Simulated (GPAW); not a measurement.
## MoGe2N4 monolayer: dipole along the normal against field, fitted and tested on a withheld row

System: MoGe2N4 monolayer, 4 N, 2 Ge and 1 Mo in the cell. Cell as run: a = 2.982, b = 2.982, c = 21.574 Å, angles 90.0, 90.0, 120.0°, 7 atoms. From the study “MoGe2N4 monolayer in an electric field”.

Method: GPAW, PAW setups; layer in a repeated cell with vacuum, relaxation of atoms and in-plane cell; induced dipole against applied field (GPAW 26.7.0). Settings shared by all rows: cutoff 500 eV. The levels nearest the Fermi level on the mesh lie 1.34 eV apart, so the slab is gapped there: the smearing puts the Fermi level inside the gap, and from either face the ionisation energy is the work function plus 0.70 eV. Both are Kohn-Sham levels on the mesh, and semilocal gaps are too small, so the affinity tends to come out too large and the ionisation energy too small. The layer's cell and atoms come from the relaxation; spin-orbit coupling and temperature are left out.

The table, with one value held back:

```csv
field (V/Å),dipole along the normal (e·Å)
-0.2,-0.0718
-0.1,-0.0359
-0.05,-0.0180
0,0.0012
0.05,0.0180
0.1,0.0359
0.2,?
0.3,0.1077
```

Q: What dipole along the normal should the row at field = 0.2 V/Å hold? Fit a suitable law to the other rows.

**Law.** In a weak field the induced dipole is proportional to the field, so the points should lie on a straight line whose intercept is the permanent dipole. In symbols, p = c0 + c1 F, with dipole along the normal in e·Å.

**Fit.** Least squares on 7 rows: the means are 0.0142857 for F and 0.0053 for the value; the sums about the means are Sxx = 0.153571 and Sxy = 0.05512. So c1 = Sxy/Sxx = 0.358921 and c0 = 0.0053 − c1 × 0.0142857 = 1.7256e-4.

```csv
field (V/Å),computed,fit,computed − fit
-0.2,-0.0718,-0.07161,-0.00019
-0.1,-0.0359,-0.03572,-0.00018
-0.05,-0.0180,-0.01777,-0.00023
0,0.0012,0.00017,0.00103
0.05,0.0180,0.01812,-0.00012
0.1,0.0359,0.03606,-0.00016
0.3,0.1077,0.10785,-0.00015
```

The slope, 0.359 e Å²/V, is the response of the cell; times 14.40 eV Å it is a polarisability volume α of 5.17 Å³. Over the cell's area of 7.702 Å², 4πα/A = 8.43 Å, which in a slab model is d (1 − 1/ε).

**Prediction.** At field = 0.2 V/Å the law predicts 0.07196 e·Å. The computed value is 0.0718 e·Å, 0.00016 below the prediction (0.2 % of it). The row lies between fitted rows, so this is an interpolation. The miss is smaller than the rms residual of the fit, 0.00042.

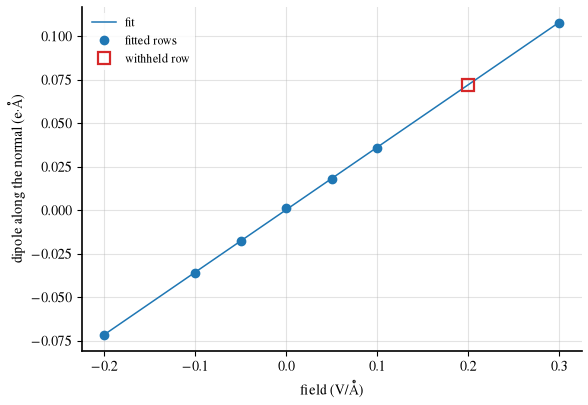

The rows, the fitted law and the withheld row.

Wall times in the study that this comes from, which may hold more runs than are used here (GPAW, whole script, PBE, Ge2MoN4, 7 atoms, k-mesh 12×12, cutoff 500 eV): 8 runs, 51 s to 3.2 min each, on 1 thread of Arm Neoverse V2, shared host.

[Logs are printed without paths, hosts, clocks, repeated set-up lines and the standing remarks that a program may print on its own settings, such as how far it seeks lower states.]

[Hosts, paths, dates, database ids (printed as entryN), source tags and the programs' standing remarks are cut or masked in the printed files.]
